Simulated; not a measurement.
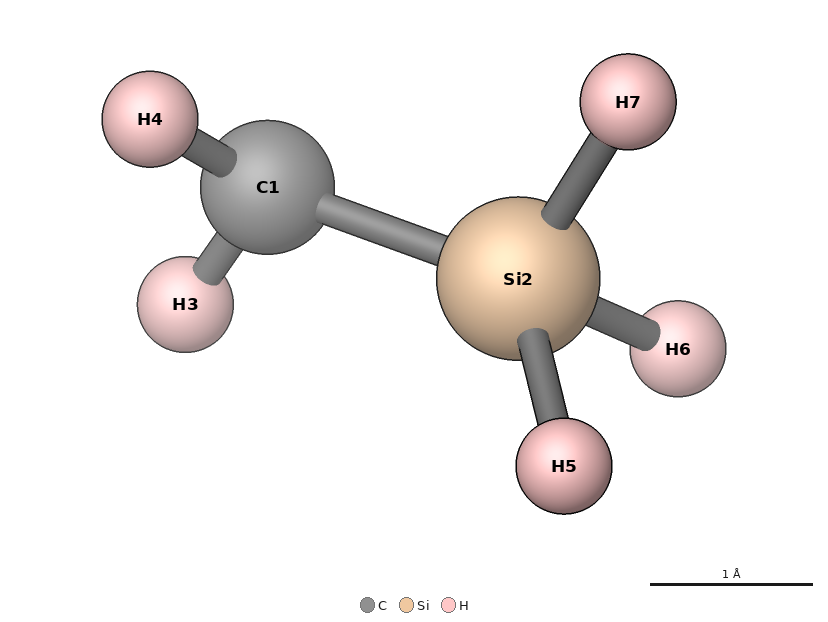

(Drawn from a calculation with the program.)

Orthographic view. Atoms fade into the background with distance from the viewer. The species has charge −1 and is a spin singlet. Geometry: atoms displaced at random (about 0.015 Å) from a stationary point of GFN2-xTB.

Give the geometry as a Z-matrix, atoms in numerical order, with these reference atoms: 2 to 1; 3 to 1, 2; 4 to 1, 3, 2; 5 to 2, 1, 3; 6 to 2, 5, 1; 7 to 2, 6, 5.

```
C  
Si   1   1.806
H    1   1.076   2   115.4
H    1   1.116   3   108.9   2  -129.4
H    2   1.553   1   130.7   3   -61.4
H    2   1.517   5    96.9   1  -125.3
H    2   1.485   6   105.4   5   100.6
```

Timing: the CCSD(T)/def2-TZVPPD run behind this (7 atoms in its input) took 48 s of wall time on 4 threads (processor not recorded). The program was a development build.
